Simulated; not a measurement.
# Sc2Bi: one candidate structure

Where does Sc2Bi go from the start given, cubic Laves (C15) type (Fd-3m, No. 227)?

Method: DFT PBE, scalar-relativistic, plane waves, PAW.

### Step 1. Starting point

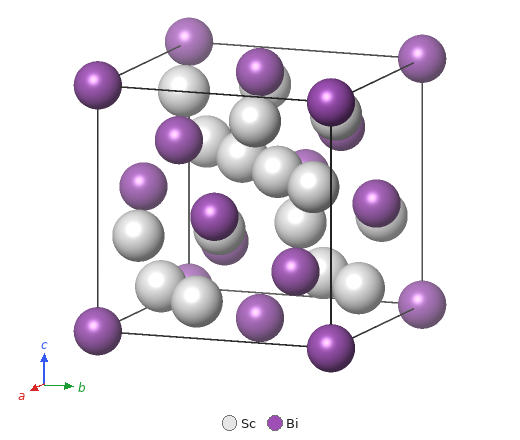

Start, viewed slightly off an axis; scandium white, bismuth purple. Atoms on the faces are drawn again on the opposite ones. The cell drawn here is the conventional one.

Structure file:

```xyz
6
Lattice="0.0000 4.1210 4.1210 4.1210 0.0000 4.1210 4.1210 4.1210 0.0000" Properties=species:S:1:pos:R:3 pbc="T T T"
Sc    5.1512    5.1512    5.1512
Sc    5.1512    3.0907    3.0907
Sc    3.0907    3.0907    5.1512
Sc    3.0907    5.1512    3.0907
Bi    0.0000    0.0000    0.0000
Bi    2.0605    2.0605    2.0605
```

### Step 2. A first look at the start

File input.yaml:

```yaml
crystal:
  lattice:
    - [0.0, 4.1209515706, 4.1209515706]
    - [4.1209515706, 0.0, 4.1209515706]
    - [4.1209515706, 4.1209515706, 0.0]
  atoms:
    - { symbol: Sc, position: [0.625, 0.625, 0.625] }
    - { symbol: Sc, position: [0.125, 0.625, 0.625] }
    - { symbol: Sc, position: [0.625, 0.625, 0.125] }
    - { symbol: Sc, position: [0.625, 0.125, 0.625] }
    - { symbol: Bi, position: [0.0, 0.0, 0.0] }
    - { symbol: Bi, position: [0.25, 0.25, 0.25] }
basis:
  ecutwfc: 420
kpoints:
  mp_grid: { grid: [4, 4, 4] }
hamiltonian:
  xc: pbe
scf:
  occupations: { method: gaussian, width: 0.1 }
  lower_state_search: "off"
output:
  forces: true
  stress: true
  eigenvalues: true
```

On the command line:

```bash
dft run input.yaml --threads 1 --pin off --max-ram 2560MiB --backend cpu --events-out ev --progress --plain --runs-dir out
```

What it wrote (excerpt; [...] marks lines left out):

```text
[...]
SCF converged after 6 iterations
Free energy (F): -33336.650857 eV
[...]
E sigma→0 (E₀):  -33336.630259 eV
Entropy (-TS):   -0.041196 eV (-6.866 meV/atom)
Fermi energy:    12.504774 eV
[...]
--- Forces (eV/Å), atoms counted from 1 ---
  atom   1  Sc     0.00000000    -0.00000000     0.00000000
  atom   2  Sc     0.00000000    -0.00000000     0.00000000
  atom   3  Sc     0.00000000    -0.00000000     0.00000000
  atom   4  Sc     0.00000000     0.00000000    -0.00000000
  atom   5  Bi     0.00000000    -0.00000000     0.00000000
  atom   6  Bi     0.00000000    -0.00000000    -0.00000000
[...]
--- Stress (GPa, compression-positive) ---
        4.764751      -0.000000      -0.000000
        0.000000       4.764751       0.000000
       -0.000000      -0.000000       4.764751
  P = ⅓ Tr σ = 4.7648 GPa (47.648 kbar)
--- Band table (eV; the first three rows and the last of 8) ---
[...]
```

Wall time 5.5 s (1 thread of Arm Neoverse V1, shared host); peak memory 0.39 GiB.

Read-out: pressure 4.8 GPa, largest force 0.00 eV/Å, gap on this mesh none (metal). With stress or forces this large, a rough relaxation on a coarse mesh goes ahead of the careful one.

### Step 3. A loose first relaxation

Changes to input.yaml since step 2:

```diff
@@ -25 +25,6 @@
   eigenvalues: true
+relax:
+  adjacent_minimum: "off"
+  f_tol: 0.04
+  max_steps: 70
+  cell: { stress_tol: 0.4 }
```

On the command line:

```bash
dft run input.yaml --threads 1 --pin off --max-ram 2560MiB --backend cpu --events-out ev --progress --plain --runs-dir out
```

What it wrote:

```text
Warning: RAYON_NUM_THREADS=1 ignored (pool sized by the plan → 1); use --threads N
Engine: dft, aarch64-unknown-linux-gnu
Pseudopotentials: kind: paw
Pseudopotential: Sc, paw, valence charge 11, recommended cutoff 420 eV (normal), Sc.paw
Pseudopotential: Bi, paw, valence charge 15, recommended cutoff 420 eV (normal), Bi.paw
Functional definition: PBE
  parameter kappa = 0.804
  parameter beta = 0.06672455060314922
  exchange = pbe_x(kappa = kappa, mu = beta*pi^2/3)
  correlation = pbe_c(beta = beta)
Crystal: 6 atoms, lattice volume = 139.966 Å³
Basis set: ecut = 420 eV, 2733 PW (Γ), exchange–correlation on 80×80×80 points (8 copies of the dense FFT grid, shifted against one another)
Bands: 45, of which v1, the nominal top of the filled ones, is band 37 counted from 1 (36 counted from 0)
Symmetry: 48 space group operations
Space group: Fd-3m (ITA 227), of the structure as read, at distance tolerance 5.2e-5 Å
k-points: 8 of 64
Non-local potential: Sc, projectors of the file, l = 0: 3, l = 1: 2, l = 2: 3, l = 3: 1
Non-local potential: Bi, projectors of the file, l = 0: 2, l = 1: 2, l = 2: 2, l = 3: 2
PAW form: soft (Blöchl's): semilocal exchange-correlation on the pseudo side does not see the compensation charge
PAW one-centre angular grid: Sc, 590 points (default); XC on 64 Gauss nodes
PAW one-centre angular grid: Bi, 590 points (default); XC on 64 Gauss nodes
Initial density: superposition of atomic densities (neutral atoms: chi_scale 0, normalization atom), corrected by the library's trained network
Initial wavefunctions: pseudopotential atomic-orbital guess
Functional: x = pbe(κ = 0.804, μ = 0.2195149727645171), c = pbe(β = 0.06672455060314922)
SCF iter   1: F=—  HF=-33336.662567 eV  |F-HF|=—  |Δ(HF+E_count)|=         —  Δρ=4.44e-3  dr2=6.18e-2  ethr=1.77e-3  ⟨swp⟩=6.5  Hψ=1492  notcnv=0
preconditioner: auto → Kerker (q_TF=auto, 2.453 Å⁻¹)  [metal: Δε(μ)=0.048 eV  Ē_g=4.692 eV  σ=0.100 eV  W_gap=0.27  n_scr=26 (ndim 8)  ℏωp=14.7 eV  f_vac=0.000  D(μ)=8.12/eV (n_scr^D=64)]
SCF iter   2: F=—  HF=-33336.654606 eV  |F-HF|=—  |Δ(HF+E_count)|=   7.96e-3  Δρ=2.31e-3  dr2=1.61e-2  ethr=8.35e-5  ⟨swp⟩=2.0  Hψ=456  notcnv=0  defer=2
SCF iter   3: F=—  HF=-33336.651102 eV  |F-HF|=—  |Δ(HF+E_count)|=   3.50e-3  Δρ=5.69e-4  dr2=8.94e-4  ethr=2.18e-5  ⟨swp⟩=2.0  Hψ=423  notcnv=0  defer=2
SCF iter   4: F=—  HF=-33336.650921 eV  |F-HF|=—  |Δ(HF+E_count)|=   1.81e-4  Δρ=1.09e-4  dr2=1.68e-5  ethr=1.21e-6  ⟨swp⟩=2.1  Hψ=430  notcnv=0  defer=2
SCF iter   5: F=—  HF=-33336.650856 eV  |F-HF|=—  |Δ(HF+E_count)|=   6.49e-5  Δρ=2.07e-5  dr2=5.19e-7  ethr=2.27e-8  ⟨swp⟩=2.0  Hψ=444  notcnv=0  defer=2
SCF iter   6: F=-33336.650857 eV  HF=-33336.650857 eV  |F-HF|=2.29e-9  |Δ(HF+E_count)|=   1.38e-7  Δρ=4.17e-6  dr2=1.91e-8  ethr=1.35e-10  ⟨swp⟩=16.4  Hψ=1888  notcnv=0
SCF 1 converged in 6 iterations: F = -33336.650857 eV  dr2 = 1.91e-8
relax step   1: F+E_penalty+E_count = -33336.65085655 eV  Δ(F+E_penalty+E_count) = +0.000e0 eV  max|allowed force component| = 2.082e-17 eV/Å  Δτ_max = 0.0000 Å  P = +4.765 GPa  Ω = 139.966 Å³  (6 SCF iters, dr2 threshold 1.00e-7 eV, accepted)
Crystal: 6 atoms, lattice volume = 155.707 Å³
Basis set: ecut = 420 eV, 3071 PW (Γ), exchange–correlation on 80×80×80 points (8 copies of the dense FFT grid, shifted against one another)
Initial density: handed on by an earlier stage of this run
Initial wavefunctions: those handed on with the density
iter 1 solved again at ethr=1.63e-3 eV; its pass at ethr=3.10e-3 eV (dr2=1.21e0 eV) is discarded
SCF iter   1: F=—  HF=-33337.074456 eV  |F-HF|=—  |Δ(HF+E_count)|=         —  Δρ=1.36e-2  dr2=1.24e0  ethr=1.63e-3  ⟨swp⟩=1.2  Hψ=1882  notcnv=0
preconditioner: auto → Kerker (q_TF=auto, 2.410 Å⁻¹)  [metal: Δε(μ)=0.088 eV  Ē_g=4.725 eV  σ=0.100 eV  W_gap=0.46  n_scr=26 (ndim 8)  ℏωp=14.0 eV  f_vac=0.000  D(μ)=9.52/eV (n_scr^D=112)]
SCF iter   2: F=—  HF=-33336.903920 eV  |F-HF|=—  |Δ(HF+E_count)|=   1.71e-1  Δρ=7.19e-3  dr2=3.98e-1  ethr=1.63e-3  ⟨swp⟩=2.1  Hψ=461  notcnv=0
SCF iter   3: F=—  HF=-33336.825900 eV  |F-HF|=—  |Δ(HF+E_count)|=   7.80e-2  Δρ=1.17e-3  dr2=2.32e-3  ethr=5.38e-4  ⟨swp⟩=2.4  Hψ=499  notcnv=0
SCF iter   4: F=—  HF=-33336.826118 eV  |F-HF|=—  |Δ(HF+E_count)|=   2.18e-4  Δρ=3.37e-4  dr2=3.47e-4  ethr=3.14e-6  ⟨swp⟩=3.0  Hψ=655  notcnv=0  defer=1
SCF iter   5: F=—  HF=-33336.826119 eV  |F-HF|=—  |Δ(HF+E_count)|=   6.37e-7  Δρ=9.21e-5  dr2=2.07e-5  ethr=4.69e-7  ⟨swp⟩=2.0  Hψ=431  notcnv=0  defer=1
SCF iter   6: F=—  HF=-33336.826118 eV  |F-HF|=—  |Δ(HF+E_count)|=   7.79e-7  Δρ=2.03e-5  dr2=8.17e-7  ethr=2.79e-8  ⟨swp⟩=2.0  Hψ=425  notcnv=0  defer=1
SCF iter   7: F=-33336.826118 eV  HF=-33336.826118 eV  |F-HF|=1.38e-8  |Δ(HF+E_count)|=   8.74e-8  Δρ=4.00e-6  dr2=3.13e-8  ethr=8.11e-10  ⟨swp⟩=19.1  Hψ=1921  notcnv=0
SCF 2 converged in 7 iterations: F = -33336.826118 eV  dr2 = 3.13e-8
relax step   2: F+E_penalty+E_count = -33336.82611783 eV  Δ(F+E_penalty+E_count) = -1.753e-1 eV  max|allowed force component| = 1.166e-18 eV/Å  Δτ_max = 0.0000 Å  P = -0.658 GPa  Ω = 155.707 Å³  energy of the carried Pulay correction = -2.993e-3 eV  (7 SCF iters, dr2 threshold 6.00e-7 eV, accepted)
Crystal: 6 atoms, lattice volume = 153.611 Å³
Basis set: ecut = 420 eV, 2975 PW (Γ), exchange–correlation on 80×80×80 points (8 copies of the dense FFT grid, shifted against one another)
iter 1 solved again at ethr=2.59e-5 eV; its pass at ethr=3.10e-3 eV (dr2=1.92e-2 eV) is discarded
SCF iter   1: F=—  HF=-33336.834815 eV  |F-HF|=—  |Δ(HF+E_count)|=         —  Δρ=1.86e-3  dr2=2.20e-2  ethr=2.59e-5  ⟨swp⟩=2.0  Hψ=1517  notcnv=0
preconditioner: auto → Kerker (q_TF=auto, 2.416 Å⁻¹)  [metal: Δε(μ)=0.068 eV  Ē_g=4.432 eV  σ=0.100 eV  W_gap=0.35  n_scr=26 (ndim 8)  ℏωp=14.1 eV  f_vac=0.000  D(μ)=11.21/eV (n_scr^D=136)]
SCF iter   2: F=—  HF=-33336.832189 eV  |F-HF|=—  |Δ(HF+E_count)|=   2.63e-3  Δρ=9.22e-4  dr2=6.18e-3  ethr=2.59e-5  ⟨swp⟩=1.8  Hψ=369  notcnv=0
SCF iter   3: F=—  HF=-33336.831174 eV  |F-HF|=—  |Δ(HF+E_count)|=   1.01e-3  Δρ=1.23e-4  dr2=4.04e-5  ethr=8.35e-6  ⟨swp⟩=2.0  Hψ=433  notcnv=0
SCF iter   4: F=—  HF=-33336.831245 eV  |F-HF|=—  |Δ(HF+E_count)|=   7.03e-5  Δρ=3.91e-5  dr2=2.39e-6  ethr=5.45e-8  ⟨swp⟩=2.1  Hψ=448  notcnv=0
iter 5 did not close the SCF: its close was put off for the readings that it lacked (scf_convergence_deferred on its scf_iter line)
SCF iter   5: F=-33336.831245 eV  HF=-33336.831245 eV  |F-HF|=6.26e-8  |Δ(HF+E_count)|=   4.30e-7  Δρ=9.14e-6  dr2=2.10e-7  ethr=3.23e-9  ⟨swp⟩=2.0  Hψ=441  notcnv=0
SCF iter   6: F=-33336.831245 eV  HF=-33336.831245 eV  |F-HF|=7.41e-9  |Δ(HF+E_count)|=   5.36e-9  Δρ=1.84e-6  dr2=1.14e-8  ethr=2.84e-10  ⟨swp⟩=5.0  Hψ=1516  notcnv=0
SCF 3 converged in 6 iterations: F = -33336.831245 eV  dr2 = 1.14e-8
relax step   3: F+E_penalty+E_count = -33336.83124503 eV  Δ(F+E_penalty+E_count) = -5.127e-3 eV  max|allowed force component| = 2.256e-18 eV/Å  Δτ_max = 0.0000 Å  P = -0.063 GPa  Ω = 153.611 Å³  energy of the carried Pulay correction = -2.617e-3 eV  (6 SCF iters, dr2 threshold 6.00e-7 eV, accepted)
Basis set: ecut = 420 eV, 2975 PW (Γ), exchange–correlation on 90×90×90 points (8 copies of the dense FFT grid, shifted against one another)
Initial wavefunctions: pseudopotential atomic-orbital guess (no wavefunctions were taken with the density)
iter 1 solved again at ethr=2.47e-7 eV; its pass at ethr=3.10e-3 eV (dr2=1.83e-4 eV) is discarded
SCF iter   1: F=—  HF=-33336.832206 eV  |F-HF|=—  |Δ(HF+E_count)|=         —  Δρ=4.10e-4  dr2=8.95e-6  ethr=2.47e-7  ⟨swp⟩=4.0  Hψ=2418  notcnv=0
preconditioner: auto → Kerker (q_TF=auto, 2.416 Å⁻¹)  [metal: Δε(μ)=0.078 eV  Ē_g=4.462 eV  σ=0.100 eV  W_gap=0.40  n_scr=26 (ndim 8)  ℏωp=14.1 eV  f_vac=0.000  D(μ)=10.78/eV (n_scr^D=112)]
SCF iter   2: F=—  HF=-33336.833142 eV  |F-HF|=—  |Δ(HF+E_count)|=   9.36e-4  Δρ=2.08e-4  dr2=2.29e-6  ethr=1.21e-8  ⟨swp⟩=2.2  Hψ=466  notcnv=0
SCF iter   3: F=—  HF=-33336.833506 eV  |F-HF|=—  |Δ(HF+E_count)|=   3.65e-4  Δρ=9.27e-6  dr2=1.95e-8  ethr=3.10e-9  ⟨swp⟩=2.1  Hψ=446  notcnv=0
iter 4 did not close the SCF: its close was put off for the readings that it lacked (scf_convergence_deferred on its scf_iter line)
SCF iter   4: F=-33336.833507 eV  HF=-33336.833507 eV  |F-HF|=1.47e-8  |Δ(HF+E_count)|=   2.85e-7  Δρ=2.10e-6  dr2=2.80e-9  ethr=2.63e-11  ⟨swp⟩=2.8  Hψ=736  notcnv=0
iter 5 did not close the SCF: its close was put off for the readings that it lacked (scf_convergence_deferred on its scf_iter line)
SCF iter   5: F=-33336.833507 eV  HF=-33336.833507 eV  |F-HF|=2.18e-11  |Δ(HF+E_count)|=   1.55e-8  Δρ=2.43e-7  dr2=6.15e-11  ethr=3.78e-12  ⟨swp⟩=2.6  Hψ=602  notcnv=0
SCF iter   6: F=-33336.833507 eV  HF=-33336.833507 eV  |F-HF|=2.18e-11  |Δ(HF+E_count)|=  1.46e-11  Δρ=1.01e-7  dr2=8.84e-12  ethr=1.00e-12  ⟨swp⟩=4.9  Hψ=1010  notcnv=0
SCF 4 converged in 6 iterations: F = -33336.833507 eV  dr2 = 8.84e-12
relax step   4: F+E_penalty+E_count = -33336.83350675 eV  Δ(F+E_penalty+E_count) = -2.262e-3 eV  max|allowed force component| = 2.259e-18 eV/Å  Δτ_max = 0.0000 Å  P = -0.074 GPa  Ω = 153.611 Å³  stress off target by 7.41e-2 GPa  SCF on the basis re-selected at this cell (its energy is not comparable with the rows above)  (6 SCF iters)
basis re-selected at this cell: Δ(F+E_penalty+E_count) = -2.262e-3 eV, ΔP = -0.011 GPa vs the last step (what re-selecting the basis moved, of the pressure what is left beyond the Pulay correction that the steps carried, after the strain that the cell walked since its last selection, with what the two solves' SCF thresholds leave and, on support functions, any second-order correction that the steps lacked; it is no measure of the basis error at this ecutwfc). The dense FFT grid was sized anew with the basis: this SCF ran on 45×45×45 points, the steps before it on 40×40×40, so part of this shift can come from that change (see relax.cell in the input reference). This SCF's stress stands 7.41e-2 GPa from its target on what of the cell is left free (relax.cell.stress_tol is 4.00e-1 GPa) and its largest allowed force component is 2.26e-18 eV/Å (relax.f_tol is 4.00e-2 eV/Å): within both
SCF converged after 6 iterations
Free energy (F): -33336.833507 eV
Harris-Foulkes:  -33336.833507 eV  (|F-HF|=2.18e-11)
Internal energy: -33336.779611 eV  (E = F + TS)
E sigma→0 (E₀):  -33336.806559 eV
Entropy (-TS):   -0.053896 eV (-8.983 meV/atom)
Fermi energy:    11.129769 eV
--- Per-component energies (eV) ---
  E_band       = -784.926629
  E_kinetic    = 1652.231442
  E_local      = -6076.093965  (includes V_loc(G=0)·N_el)
  E_nonlocal   = 1457.425439
  E_hartree    = 2014.446000
  E_xc         = -719.536049
  E_vxc        = -805.100417  (∫ρ·V_xc dr)
  E_paw        = -25152.329254  (= ΣΔE_a)
  E_vpaw       = -1042.280260  (= ΣTr[D̂ρ^β])
  E_aug_tail   = -0.000819  (compensation charges beyond the density's cutoff)
  E_ewald      = -6512.922405
  E_smearing   = -0.053896  (= −TS)
  E_closure    = 0.000000  (closes the sum)
  Σ components = -33336.833507   (vs F -33336.833507, Δ=0.00e0)
--- Forces (eV/Å), atoms counted from 1 ---
  atom   1  Sc    -0.00000000    -0.00000000    -0.00000000
  atom   2  Sc     0.00000000     0.00000000    -0.00000000
  atom   3  Sc    -0.00000000     0.00000000     0.00000000
  atom   4  Sc     0.00000000    -0.00000000     0.00000000
  atom   5  Bi     0.00000000    -0.00000000     0.00000000
  atom   6  Bi    -0.00000000     0.00000000    -0.00000000
  max |Σ_I F_I| component: 2.89e-19 eV/Å
--- Stress (GPa, compression-positive) ---
       -0.074067      -0.000000      -0.000000
       -0.000000      -0.074067      -0.000000
       -0.000000      -0.000000      -0.074067
  P = ⅓ Tr σ = -0.0741 GPa (-0.741 kbar)
--- Band table (eV; the first three rows and the last of 8) ---
  k-point 0: bands = ["-38.5999", "-38.4939", "-38.4939", "-38.4939", "-17.5593", "-17.3992", "-17.3992", "-17.3992", "-17.3395", "-17.3395", "-17.0931", "-17.0931", "-17.0931", "-16.8477", "-16.8477", "-16.8477", "-11.5095", "-11.5095", "-11.5095", "-11.5069", "-11.5069", "-11.4735", "-11.4735", "-11.4590", "-11.4590", "-11.4590", "-0.6013", "1.5842", "7.8288", "7.8288", "7.8288", "7.9103", "9.6014", "9.6014", "9.6014", "9.9964", "9.9964", "9.9964", "11.2884", "11.2884", "11.6167", "12.8736", "13.6745", "13.6745", "13.6745"]
  k-point 1: bands = ["-38.5889", "-38.5051", "-38.4939", "-38.4939", "-17.5035", "-17.3782", "-17.3782", "-17.3719", "-17.3177", "-17.3177", "-17.1280", "-17.1280", "-17.0930", "-16.9384", "-16.8575", "-16.8575", "-11.5131", "-11.5131", "-11.5067", "-11.5024", "-11.5024", "-11.4773", "-11.4773", "-11.4624", "-11.4565", "-11.4565", "-0.3786", "1.2711", "7.1824", "7.8427", "7.8427", "8.6166", "9.3832", "9.3832", "9.5152", "10.4922", "10.4922", "10.6268", "11.4747", "11.4747", "12.0303", "12.3942", "12.4868", "12.4868", "13.5901"]
  k-point 2: bands = ["-38.5736", "-38.5207", "-38.4939", "-38.4939", "-17.4649", "-17.3678", "-17.3678", "-17.2687", "-17.2440", "-17.2440", "-17.2052", "-17.2052", "-17.0930", "-17.0878", "-16.8662", "-16.8662", "-11.5136", "-11.5136", "-11.5049", "-11.5012", "-11.5012", "-11.4802", "-11.4802", "-11.4647", "-11.4549", "-11.4549", "-0.0487", "0.8748", "6.5610", "7.8689", "7.8689", "9.2892", "9.2892", "9.5424", "10.5779", "10.7627", "10.7627", "11.0087", "11.0628", "11.9047", "11.9263", "11.9263", "11.9777", "11.9777", "13.1431"]
  k-point 7: bands = ["-38.5472", "-38.5472", "-38.4939", "-38.4939", "-17.3456", "-17.3456", "-17.3399", "-17.3399", "-17.2322", "-17.2322", "-17.2044", "-17.2044", "-17.1249", "-17.1249", "-16.8973", "-16.8973", "-11.5187", "-11.5187", "-11.4938", "-11.4938", "-11.4907", "-11.4907", "-11.4815", "-11.4815", "-11.4504", "-11.4504", "0.4105", "0.4105", "6.7716", "6.7716", "8.7826", "8.7826", "9.6911", "9.6911", "10.6317", "10.6317", "11.1029", "11.1029", "11.6357", "11.6357", "12.0798", "12.0798", "12.2432", "12.2432", "12.8091"]
--- Relaxed structure (3 steps of the walk, 3 accepted, 1 SCFs on fresh bases) ---
  F+E_penalty+E_count = -33336.83350675 eV   max|allowed force component| = 2.259e-18 eV/Å   (the final SCF, on the basis selected at the relaxed cell)
  cell:  # Å, volume = 153.6105 Å³
    - [-1.1365068088997584e-33, 4.250731391305433, 4.250731391305433]
    - [4.250731391305434, 1.3733619932413895e-34, 4.250731391305433]
    - [4.250731391305434, 4.250731391305433, -2.038148813158236e-34]
  atoms:
    - { symbol: Sc, position: [0.6249999999999997, 0.6250000000000001, 0.6250000000000001] }
    - { symbol: Sc, position: [0.12499999999999989, 0.6250000000000001, 0.625] }
    - { symbol: Sc, position: [0.6249999999999999, 0.6249999999999999, 0.1250000000000001] }
    - { symbol: Sc, position: [0.6249999999999999, 0.1250000000000001, 0.6249999999999999] }
    - { symbol: Bi, position: [-3.6890708514277262e-34, 3.226032071323964e-34, 1.7602600096825237e-34] }
    - { symbol: Bi, position: [0.25, 0.25, 0.25] }
```

Run time: 21 s. Hardware: 1 thread of Arm Neoverse V1, shared host; peak memory 0.43 GiB.

Step by step:

```csv
step,energy from step 1 (eV/cell),largest force component (eV/Å),pressure (GPa),volume (Å³)
1,0.0000,0.0000,4.76,139.97
2,-0.1753,0.0000,-0.66,155.71
3,-0.1804,0.0000,-0.06,153.61
4,-0.1827,0.0000,-0.07,153.61
```

Step 1 is the start. Step 4 repeats the geometry before it on a plane-wave basis chosen anew for that cell, so its energy need not be comparable with the rows above.

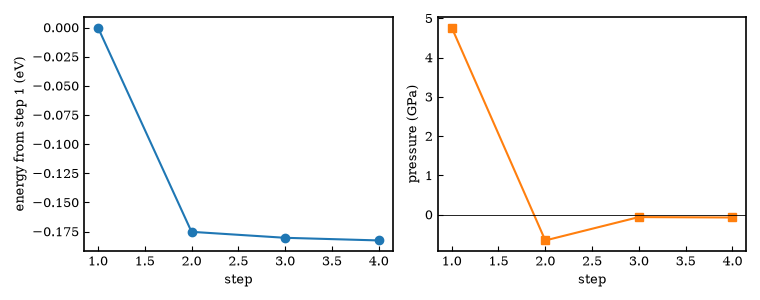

Energy and pressure along the relaxation.

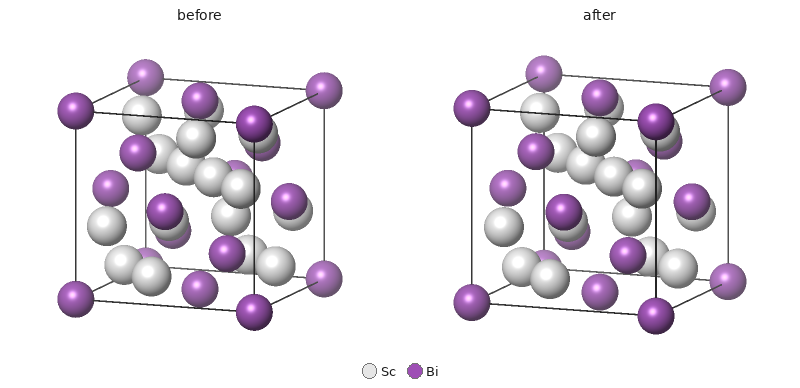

Before and after, at one scale.

Lengths and angles in the start's conventional setting:

|  | before | after | change |
| --- | --- | --- | --- |
| a (Å) | 8.242 | 8.501 | +3.1 % |
| b (Å) | 8.242 | 8.501 | +3.1 % |
| c (Å) | 8.242 | 8.501 | +3.1 % |
| volume (Å³/atom) | 23.33 | 25.60 | +9.7 % |
| shortest distance (Å) | 2.914 | 3.006 | +3.1 % |
| space group (0.01 Å) | Fd-3m | Fd-3m | same |

Forces and stress were held to the start's 48 operations: a distortion of lower symmetry was not tested.

(Part 1 of 2 ends here.)
